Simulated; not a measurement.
# B on Au(111): change of the work function, part 2 of 6

Wanted: Δφ(θ) for B/Au(111), starting from the fcc site.

Plane-wave DFT, PBE, built-in PAW (the session's first sound run).

So far, work function, upper face (eV): step 2 (the clean slab) 5.16.

### 3. The covered slab, k-mesh 4×4×1, coverage 0.111 ML

System of this step: BAu36 (B/Au(111)). The cell holds 37 atoms: 36 Au and 1 B. Cell: a = 8.655 Å, b = 8.655 Å, c = 26.729 Å, α = 90.0°, β = 90.0°, γ = 60.0°. Vacuum lies along c.

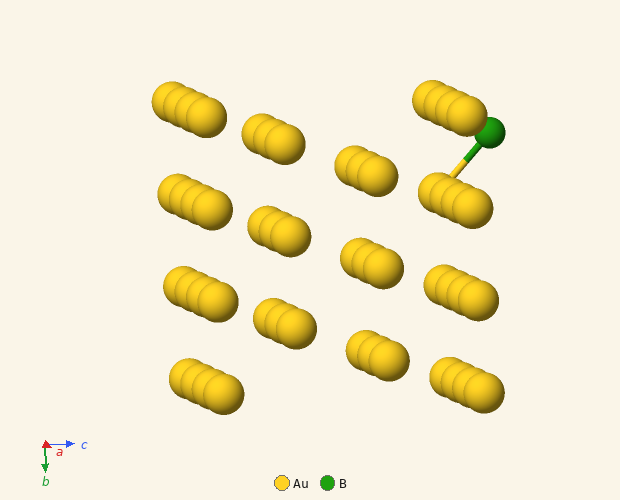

The cell of this step (gold yellow, boron green). Bonds to atoms that aren't drawn are left out. Some periodic images of atoms are drawn too.

The clean slab as it ended is repeated in the plane and the adsorbate is set on one face; the cell's size fixes the coverage, and the k-mesh shrinks with it to keep the sampling density about even. Adsorbate and upper layers relax, since the dipole depends on the height.

The input, input.yaml:

```yaml
crystal:
  lattice:
    - [8.6549870016, 0.0, 0.0]
    - [4.3274935008, 7.4954386128, 0.0]
    - [0.0, 0.0, 26.7293090083]
  atoms:
    - { symbol: Au, position: [0.0, 0.0, 0.3367090409] }
    - { symbol: Au, position: [0.1111111111, 0.1111111111, 0.4248366127] }
    - { symbol: Au, position: [0.2222222222, 0.2222222222, 0.5160101482] }
    - { symbol: Au, position: [0.0, 0.0, 0.6095215355] }
    - { symbol: Au, position: [0.0, 0.3333333333, 0.3367090409] }
    - { symbol: Au, position: [0.1111111111, 0.4444444444, 0.4248366127] }
    - { symbol: Au, position: [0.2222222222, 0.5555555556, 0.5160101482] }
    - { symbol: Au, position: [0.0, 0.3333333333, 0.6095215355] }
    - { symbol: Au, position: [0.0, 0.6666666667, 0.3367090409] }
    - { symbol: Au, position: [0.1111111111, 0.7777777778, 0.4248366127] }
    - { symbol: Au, position: [0.2222222222, 0.8888888889, 0.5160101482] }
    - { symbol: Au, position: [0.0, 0.6666666667, 0.6095215355] }
    - { symbol: Au, position: [0.3333333333, 0.0, 0.3367090409] }
    - { symbol: Au, position: [0.4444444444, 0.1111111111, 0.4248366127] }
    - { symbol: Au, position: [0.5555555556, 0.2222222222, 0.5160101482] }
    - { symbol: Au, position: [0.3333333333, 0.0, 0.6095215355] }
    - { symbol: Au, position: [0.3333333333, 0.3333333333, 0.3367090409] }
    - { symbol: Au, position: [0.4444444444, 0.4444444444, 0.4248366127] }
    - { symbol: Au, position: [0.5555555556, 0.5555555556, 0.5160101482] }
    - { symbol: Au, position: [0.3333333333, 0.3333333333, 0.6095215355] }
    - { symbol: Au, position: [0.3333333333, 0.6666666667, 0.3367090409] }
    - { symbol: Au, position: [0.4444444444, 0.7777777778, 0.4248366127] }
    - { symbol: Au, position: [0.5555555556, 0.8888888889, 0.5160101482] }
    - { symbol: Au, position: [0.3333333333, 0.6666666667, 0.6095215355] }
    - { symbol: Au, position: [0.6666666667, 0.0, 0.3367090409] }
    - { symbol: Au, position: [0.7777777778, 0.1111111111, 0.4248366127] }
    - { symbol: Au, position: [0.8888888889, 0.2222222222, 0.5160101482] }
    - { symbol: Au, position: [0.6666666667, 0.0, 0.6095215355] }
    - { symbol: Au, position: [0.6666666667, 0.3333333333, 0.3367090409] }
    - { symbol: Au, position: [0.7777777778, 0.4444444444, 0.4248366127] }
    - { symbol: Au, position: [0.8888888889, 0.5555555556, 0.5160101482] }
    - { symbol: Au, position: [0.6666666667, 0.3333333333, 0.6095215355] }
    - { symbol: Au, position: [0.6666666667, 0.6666666667, 0.3367090409] }
    - { symbol: Au, position: [0.7777777778, 0.7777777778, 0.4248366127] }
    - { symbol: Au, position: [0.8888888889, 0.8888888889, 0.5160101482] }
    - { symbol: Au, position: [0.6666666667, 0.6666666667, 0.6095215355] }
    - { symbol: B, position: [0.1111111111, 0.1111111111, 0.6632909591] }
kpoints:
  mp_grid: { grid: [4, 4, 1] }
hamiltonian:
  xc: pbe
scf:
  occupations: { method: fermi_dirac, width: 0.1 }
  convergence: { dr2_threshold: 1.0e-08 }
efield:
  axis: 3
  dipole_correction: true
  ramp_position: 0.97
  ramp_width: 0.06
relax:
  f_tol: 0.02
  max_steps: 60
  constraints:
    - { sites: [0, 1, 4, 5, 8, 9, 12, 13, 16, 17, 20, 21, 24, 25, 28, 29, 32, 33] }
output:
  bader: true
  write_potential: true
  write_density: true
  volumetric_format: npy
```

On the command line:

```bash
$ dft run input.yaml --threads 4 --pin off --max-ram 12288MiB --backend cpu --events-out ev --progress --plain --runs-dir out
```

Numbers of over 12 decimals in the logs are rounded to 6 here.

What it wrote:

```text
[...]
Crystal: 37 atoms, lattice volume = 1734.008 Å³
Basis set: ecut = 420 eV, 33911 PW (Γ), exchange–correlation on 120×120×360 points (8 copies of the dense FFT grid, shifted against one another)
Bands: 413, of which v1, the nominal top of the filled ones, is band 344 counted from 1 (343 counted from 0)
Symmetry: 6 space group operations
[...]
k-points: 4 of 16 (time reversal used)
[...]
SCF iter   1: F=—  HF=-473523.819390 eV  |F-HF|=—  |Δ(HF+E_count)|=         —  Δρ=3.37e-3  dr2=2.96e0  ethr=1.77e-3  p=-0.049 e·Å  D=-5.06e-3 V/Å  ΔV_dip=0.14 eV  dr2_dipole=1.16e-1  V_vac-E_F(+/−)=4.84/4.71 eV  ⟨swp⟩=6.8  Hψ=6598  notcnv=0  defer=156
[...]
SCF iter  10: F=-473523.703196 eV  HF=-473523.703196 eV  |F-HF|=3.93e-8  |Δ(HF+E_count)|=   1.45e-7  Δρ=3.22e-7  dr2=1.98e-9  ethr=1.46e-12  p=-0.031 e·Å  D=-3.24e-3 V/Å  ΔV_dip=0.09 eV  dr2_dipole=1.28e-11  V_vac-E_F(+/−)=5.26/5.17 eV  ⟨swp⟩=9.5  Hψ=10438  notcnv=0
SCF 1 converged in 10 iterations: F = -473523.703196 eV  dr2 = 1.98e-9
[...]
relax step   1: F+E_penalty+E_count = -473523.70319621 eV  Δ(F+E_penalty+E_count) = +0.000e0 eV  max|allowed force component| = 1.768e0 eV/Å  Δτ_max = 0.0000 Å  (10 SCF iters, accepted)
[...]
SCF iter   9: F=-473523.999497 eV  HF=-473523.999497 eV  |F-HF|=2.80e-8  |Δ(HF+E_count)|=   1.08e-7  Δρ=4.73e-7  dr2=6.09e-9  ethr=1.46e-12  p=-0.023 e·Å  D=-2.37e-3 V/Å  ΔV_dip=0.06 eV  dr2_dipole=6.80e-11  V_vac-E_F(+/−)=5.24/5.17 eV  ⟨swp⟩=10.0  Hψ=11144  notcnv=0
SCF 2 converged in 9 iterations: F = -473523.999497 eV  dr2 = 6.09e-9
relax step   2: F+E_penalty+E_count = -473523.99949665 eV  Δ(F+E_penalty+E_count) = -2.963e-1 eV  max|allowed force component| = 1.420e0 eV/Å  Δτ_max = 0.1715 Å  (9 SCF iters, accepted)
SCF iter   1: F=—  HF=-473524.168052 eV  |F-HF|=—  |Δ(HF+E_count)|=         —  Δρ=3.44e-3  dr2=2.64e-1  ethr=2.01e-4  p=-0.023 e·Å  D=-2.37e-3 V/Å  ΔV_dip=0.06 eV  dr2_dipole=5.51e-3  V_vac-E_F(+/−)=5.23/5.17 eV  ⟨swp⟩=4.2  Hψ=4565  notcnv=0  defer=191
[...]
SCF iter   9: F=-473524.103600 eV  HF=-473524.103600 eV  |F-HF|=3.70e-8  |Δ(HF+E_count)|=   9.44e-8  Δρ=4.40e-7  dr2=5.77e-9  ethr=1.46e-12  p=-0.006 e·Å  D=-5.86e-4 V/Å  ΔV_dip=0.02 eV  dr2_dipole=8.12e-10  V_vac-E_F(+/−)=5.19/5.17 eV  ⟨swp⟩=9.8  Hψ=11149  notcnv=0
SCF 3 converged in 9 iterations: F = -473524.103600 eV  dr2 = 5.77e-9
relax step   3: F+E_penalty+E_count = -473524.10359977 eV  Δ(F+E_penalty+E_count) = -1.041e-1 eV  max|allowed force component| = 9.425e-1 eV/Å  Δτ_max = 0.1948 Å  (9 SCF iters, accepted)
[...]
relax step   4: F+E_penalty+E_count = -473524.18244910 eV  Δ(F+E_penalty+E_count) = -7.885e-2 eV  max|allowed force component| = 4.990e-2 eV/Å  Δτ_max = 0.0622 Å  (9 SCF iters, accepted)
[...]
relax step   5: F+E_penalty+E_count = -473524.18651820 eV  Δ(F+E_penalty+E_count) = -4.069e-3 eV  max|allowed force component| = 4.271e-2 eV/Å  Δτ_max = 0.0247 Å  (8 SCF iters, accepted)
SCF iter   1: F=—  HF=-473524.187859 eV  |F-HF|=—  |Δ(HF+E_count)|=         —  Δρ=5.24e-4  dr2=5.30e-3  ethr=8.02e-6  p=-0.008 e·Å  D=-8.46e-4 V/Å  ΔV_dip=0.02 eV  dr2_dipole=2.41e-5  V_vac-E_F(+/−)=5.19/5.17 eV  ⟨swp⟩=4.0  Hψ=4368  notcnv=0  defer=191
[...]
SCF iter   7: F=-473524.187636 eV  HF=-473524.187636 eV  |F-HF|=4.30e-8  |Δ(HF+E_count)|=   8.11e-8  Δρ=5.25e-7  dr2=9.38e-9  ethr=1.46e-12  p=-0.007 e·Å  D=-7.51e-4 V/Å  ΔV_dip=0.02 eV  dr2_dipole=3.82e-10  V_vac-E_F(+/−)=5.19/5.17 eV  ⟨swp⟩=8.8  Hψ=11433  notcnv=0
SCF 6 converged in 7 iterations: F = -473524.187636 eV  dr2 = 9.38e-9
relax step   6: F+E_penalty+E_count = -473524.18763602 eV  Δ(F+E_penalty+E_count) = -1.118e-3 eV  max|allowed force component| = 3.415e-3 eV/Å  Δτ_max = 0.0207 Å  (7 SCF iters, accepted)
NSCF: frozen V_eff on 4 k-points
[...]
WARN: The output density's exchange-correlation potential varies sharply where the density is thin. Do not read a vacuum level from v_tot or v_xc, or from such a field of the output density. On a cell that repeats whose density bears no net charge and no dipole along the vacuum's axis use v_es (v_loc + v_h of the components); under efield.dipole_correction with no amplitude use v_es + v_field, which holds any externa [...]
SCF converged after 7 iterations
Free energy (F): -473524.187636 eV
[...]
Internal energy: -473523.619500 eV  (E = F + TS)
E sigma→0 (E₀):  -473523.903568 eV
Entropy (-TS):   -0.568136 eV (-15.355 meV/atom)
Fermi energy:    3.996398 eV
Dipole field:    D = -0.000760 V/Å  (p = -0.007281 e·Å, saw-weighted, corrected)
Work function:   Φ+ = 5.1857 eV   Φ− = 5.1654 eV
[...]
--- Forces (eV/Å), atoms counted from 1 ---
  atom   1  Au    -0.00202408    -0.00116860    -0.52487840
  atom   2  Au    -0.00000000     0.00000000     0.48683570
  atom   3  Au     0.00149999     0.00086602    -0.00035713
  atom   4  Au    -0.00035937    -0.00020748     0.00309739
  atom   5  Au     0.00000000     0.00233720    -0.52487840
  atom   6  Au     0.00776545    -0.00733028     0.50422305
  atom   7  Au    -0.00087569     0.00050558    -0.00001577
  atom   8  Au     0.00000000     0.00041496     0.00309739
  atom   9  Au    -0.01308351     0.00755377    -0.48710226
  atom  10  Au     0.01023093    -0.00305994     0.50422305
  atom  11  Au    -0.00000000    -0.00173204    -0.00035713
  atom  12  Au     0.00295761    -0.00170757    -0.00261277
  atom  13  Au     0.00202408    -0.00116860    -0.52487840
  atom  14  Au    -0.00246548     0.01039022     0.50422305
  atom  15  Au     0.00000000    -0.00101116    -0.00001577
  atom  16  Au     0.00035937    -0.00020748     0.00309739
  atom  17  Au    -0.00014557    -0.00008404    -0.49678321
  atom  18  Au    -0.00000000     0.00000000     0.47603340
  atom  19  Au     0.00087569     0.00050558    -0.00001577
  atom  20  Au    -0.00086942    -0.00050196    -0.00030160
  atom  21  Au     0.00000000     0.00016809    -0.49678321
  atom  22  Au    -0.01023093    -0.00305994     0.50422305
  atom  23  Au    -0.00009249     0.00005340    -0.00129543
  atom  24  Au    -0.00000000     0.00100391    -0.00030160
  atom  25  Au     0.00000000    -0.01510753    -0.48710226
  atom  26  Au     0.00246548     0.01039022     0.50422305
  atom  27  Au    -0.00149999     0.00086602    -0.00035713
  atom  28  Au     0.00000000     0.00341515    -0.00261277
  atom  29  Au     0.00014557    -0.00008404    -0.49678321
  atom  30  Au    -0.00776545    -0.00733028     0.50422305
  atom  31  Au    -0.00000000    -0.00010680    -0.00129543
  atom  32  Au     0.00086942    -0.00050196    -0.00030160
  atom  33  Au     0.01308351     0.00755377    -0.48710226
  atom  34  Au    -0.00000000    -0.00000000     0.54360902
  atom  35  Au     0.00009249     0.00005340    -0.00129543
  atom  36  Au    -0.00295761    -0.00170757    -0.00261277
  atom  37  B     -0.00000000     0.00000000    -0.00107851
  max |Σ_I F_I| component: 9.62e-6 eV/Å
--- Band table (eV) ---
  k-point 0: bands = [... 340 lower, 2.9220, 2.9564, 2.9564, 3.2007, 3.2007, 3.2463, 3.7256, 4.7951, ... 65 higher]
  k-point 1: bands = [... 340 lower, 2.8967, 2.9775, 3.0791, 3.7438, 3.9178, 4.0107, 4.2811, 4.4536, ... 65 higher]
  k-point 2: bands = [... 340 lower, 3.9462, 3.9836, 4.0039, 4.1900, 4.2477, 4.2623, 4.4577, 4.6894, ... 65 higher]
  k-point 3: bands = [... 340 lower, 3.8100, 3.9801, 4.0051, 4.0430, 4.1821, 4.2901, 4.4275, 4.5413, ... 65 higher]
--- Relaxed structure (6 steps of the walk, 6 accepted, 0 SCFs on fresh bases) ---
  F+E_penalty+E_count = -473524.18763602 eV   max|allowed force component| = 3.415e-3 eV/Å
  atoms:
    - { symbol: Au, position: [1.111111328069972e-11, 1.1111113280699722e-11, 0.336709] }
    - { symbol: Au, position: [0.111111, 0.111111, 0.4248366127] }
    - { symbol: Au, position: [0.221099, 0.221099, 0.516996] }
    - { symbol: Au, position: [-0.00979666, -0.00979666, 0.616252] }
    - { symbol: Au, position: [1.1111084274872951e-11, 0.333333, 0.336709] }
    - { symbol: Au, position: [0.111111, 0.444444, 0.4248366127] }
    - { symbol: Au, position: [0.221419, 0.555957, 0.515722] }
    - { symbol: Au, position: [-0.00979666, 0.352927, 0.616252] }
    - { symbol: Au, position: [-2.2222224060897133e-11, 0.666667, 0.336709] }
    - { symbol: Au, position: [0.111111, 0.777778, 0.4248366127] }
    - { symbol: Au, position: [0.221099, 0.891136, 0.516996] }
    - { symbol: Au, position: [-0.00073545, 0.667034, 0.609296] }
    - { symbol: Au, position: [0.333333, 1.1111113280699722e-11, 0.336709] }
    - { symbol: Au, position: [0.444444, 0.111111, 0.4248366127] }
    - { symbol: Au, position: [0.555957, 0.221419, 0.515722] }
    - { symbol: Au, position: [0.352927, -0.00979666, 0.616252] }
    - { symbol: Au, position: [0.333333, 0.333333, 0.336709] }
    - { symbol: Au, position: [0.444444, 0.444444, 0.4248366127] }
    - { symbol: Au, position: [0.555957, 0.555957, 0.515722] }
    - { symbol: Au, position: [0.334274, 0.334274, 0.608662] }
    - { symbol: Au, position: [0.333333, 0.666667, 0.336709] }
    - { symbol: Au, position: [0.444444, 0.777778, 0.4248366127] }
    - { symbol: Au, position: [0.553540, 0.889897, 0.516491] }
    - { symbol: Au, position: [0.334274, 0.664785, 0.608662] }
    - { symbol: Au, position: [0.666667, -2.2222204306928902e-11, 0.336709] }
    - { symbol: Au, position: [0.777778, 0.111111, 0.4248366127] }
    - { symbol: Au, position: [0.891136, 0.221099, 0.516996] }
    - { symbol: Au, position: [0.667034, -0.00073545, 0.609296] }
    - { symbol: Au, position: [0.666667, 0.333333, 0.336709] }
    - { symbol: Au, position: [0.777778, 0.444444, 0.4248366127] }
    - { symbol: Au, position: [0.889897, 0.553540, 0.516491] }
    - { symbol: Au, position: [0.664785, 0.334274, 0.608662] }
    - { symbol: Au, position: [0.666667, 0.666667, 0.336709] }
    - { symbol: Au, position: [0.777778, 0.777778, 0.4248366127] }
    - { symbol: Au, position: [0.889897, 0.889897, 0.516491] }
    - { symbol: Au, position: [0.667034, 0.667034, 0.609296] }
    - { symbol: B, position: [0.111111, 0.111111, 0.649581] }
--- Bader charges: 37 sites ---
  site symbol  charge [e]  shift [e]
     0     Au     -0.0258     0.0000
     1     Au      0.0333     0.0000
     2     Au     -0.0021     0.0000
     3     Au     -0.1737     0.0028
     4     Au     -0.0258     0.0000
     5     Au      0.0353     0.0000
     6     Au      0.0144     0.0000
     7     Au     -0.1737     0.0027
     8     Au     -0.0253     0.0000
     9     Au      0.0354     0.0000
    10     Au     -0.0021     0.0000
    11     Au     -0.0394     0.0000
    12     Au     -0.0258     0.0000
    13     Au      0.0354     0.0000
    14     Au      0.0144     0.0000
    15     Au     -0.1737     0.0027
    16     Au     -0.0254     0.0000
    17     Au      0.0309     0.0000
    18     Au      0.0144     0.0000
    19     Au     -0.0088     0.0000
    20     Au     -0.0254     0.0000
    21     Au      0.0354     0.0000
    22     Au     -0.0063     0.0000
    23     Au     -0.0088     0.0000
    24     Au     -0.0253     0.0000
    25     Au      0.0354     0.0000
    26     Au     -0.0021     0.0000
    27     Au     -0.0395     0.0000
    28     Au     -0.0254     0.0000
    29     Au      0.0354     0.0000
    30     Au     -0.0063     0.0000
    31     Au     -0.0088     0.0000
    32     Au     -0.0253     0.0000
    33     Au      0.0266     0.0000
    34     Au     -0.0063     0.0000
    35     Au     -0.0394     0.0000
    36      B      0.5742     0.0082
  estimated error of the sums over rays = 4.3e-4 e
```

It took 14 min on 4 threads of Arm Neoverse V1, shared host; peak memory 9.5 GiB; 56 min of CPU time.

The steps of the relaxation:

```csv
step,energy less that of the first step (eV),largest force component (eV/Å)
1,0.0000,1.7677
2,-0.2963,1.4200
3,-0.4004,0.9425
4,-0.4793,0.0499
5,-0.4833,0.0427
6,-0.4844,0.0034
```

Forces are held to the 6 operations that the run works with; a distortion that breaks them can't arise in this run.

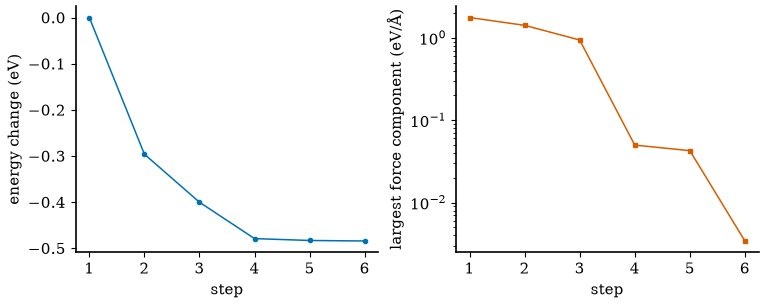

Energy and largest force along the relaxation.

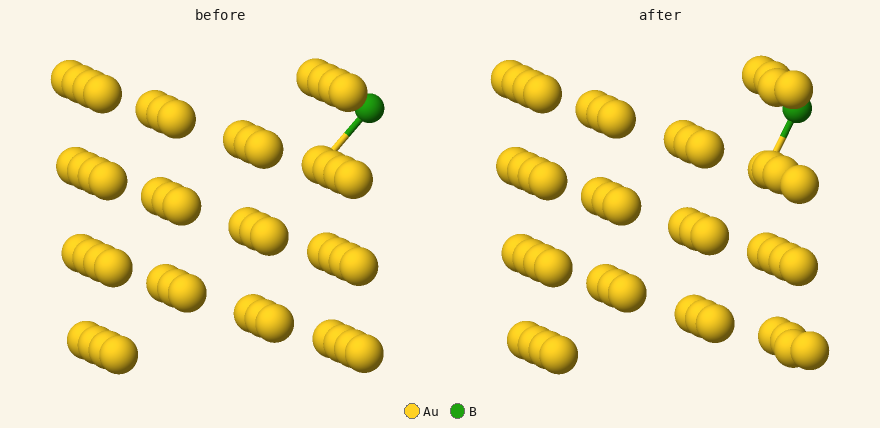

The structure before and after the relaxation, drawn at the same scale. Bonds to atoms that aren't drawn are left out.

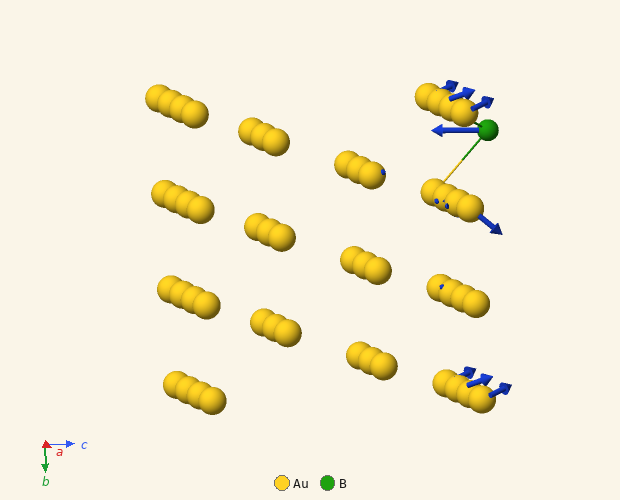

Displacements in the relaxation, exaggerated; the longest in the cell stands for 0.37 Å. Bonds to atoms that aren't drawn are left out. Some periodic images of atoms are drawn too.

The atoms that moved most (Å):

```csv
atom,dx,dy,dz,length
B37,0.000,0.000,-0.366,0.366
Au8,0.000,0.147,0.180,0.232
Au4,-0.127,-0.073,0.180,0.232
Au16,0.127,-0.073,0.180,0.232
Au11,0.000,0.017,0.026,0.031
Au27,0.015,-0.008,0.026,0.031
Au3,-0.015,-0.008,0.026,0.031
Au20,0.012,0.007,-0.023,0.027
```

Final coordinates:

```xyz
37
Lattice="8.6550 0.0000 0.0000 4.3275 7.4954 0.0000 0.0000 0.0000 26.7293" Properties=species:S:1:pos:R:3
Au    0.0000    0.0000    9.0000
Au    1.4425    0.8328   11.3556
Au    2.8704    1.6572   13.8189
Au   -0.1272   -0.0734   16.4720
Au    1.4425    2.4985    9.0000
Au    2.8850    3.3313   11.3556
Au    4.3223    4.1671   13.7849
Au    1.4425    2.6453   16.4720
Au    2.8850    4.9970    9.0000
Au    4.3275    5.8298   11.3556
Au    5.7700    6.6795   13.8189
Au    2.8802    4.9997   16.2861
Au    2.8850    0.0000    9.0000
Au    4.3275    0.8328   11.3556
Au    5.7700    1.6596   13.7849
Au    3.0122   -0.0734   16.4720
Au    4.3275    2.4985    9.0000
Au    5.7700    3.3313   11.3556
Au    7.2177    4.1671   13.7849
Au    4.3397    2.5055   16.2691
Au    5.7700    4.9970    9.0000
Au    7.2125    5.8298   11.3556
Au    8.6419    6.6702   13.8054
Au    5.7700    4.9829   16.2691
Au    5.7700    0.0000    9.0000
Au    7.2125    0.8328   11.3556
Au    8.6696    1.6572   13.8189
Au    5.7700   -0.0055   16.2861
Au    7.2125    2.4985    9.0000
Au    8.6550    3.3313   11.3556
Au   10.0975    4.1490   13.8054
Au    7.2003    2.5055   16.2691
Au    8.6550    4.9970    9.0000
Au   10.0975    5.8298   11.3556
Au   11.5531    6.6702   13.8054
Au    8.6598    4.9997   16.2861
B     1.4425    0.8328   17.3628
```

Numbers from this step:

| Property | Result |
| --- | --- |
| energy at zero smearing | -473523.9036 eV |
| work function, upper face | 5.186 eV |
| work function, lower face | 5.165 eV |
| dipole along the normal | -0.007281 e·Å |
| step between the vacuum levels | 0.02030 eV |

Running mean over 2.356 Å of the planar mean; the ramp of the sawtooth is left out. Electron's electrostatic potential energy less the Fermi level against z:

```csv
z (Å),electron's electrostatic potential energy less the Fermi level (eV)
4,5.17
5,5.16
6,5.10
7,4.10
8,-3.40
9,-8.24
10,-8.61
11,-8.70
12,-8.19
13,-7.98
14,-8.38
15,-6.98
16,-8.27
17,-6.69
18,1.76
19,4.91
20,5.17
21,5.18
22,5.19
23,5.19
```

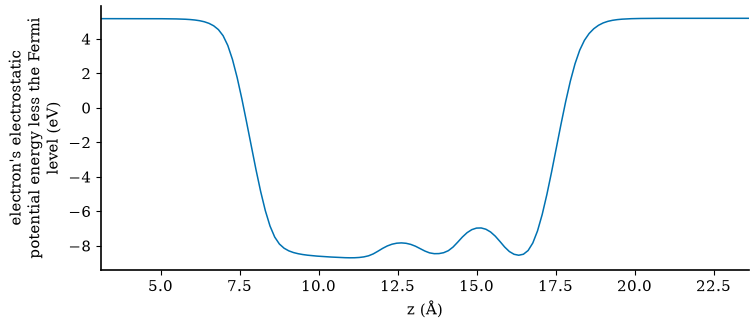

Electron's electrostatic potential energy less the Fermi level against z.

The relaxation took 6 steps and lowered the energy by 0.48 eV; the largest force on the free atoms ends at 0.0034 eV/Å.

The covered face has 5.19 eV, +0.02 eV against the clean one; the bare back face has moved by +0.08 eV, a measure of how thin the slab is.

(Part 2 of 6 ends here.)

[Logs are printed without paths, hosts, clocks, repeated set-up lines and the standing remarks that a program may print on its own settings, such as how far it seeks lower states.]

[Hosts, paths, dates, database ids (printed as entryN), source tags and the programs' standing remarks are cut or masked in the printed files.]

[Maps of the electrostatic potential energy from the program leave out the sawtooth potential of an applied field or a dipole correction, so their vacuum need not be flat; planar profiles and work functions include it.]
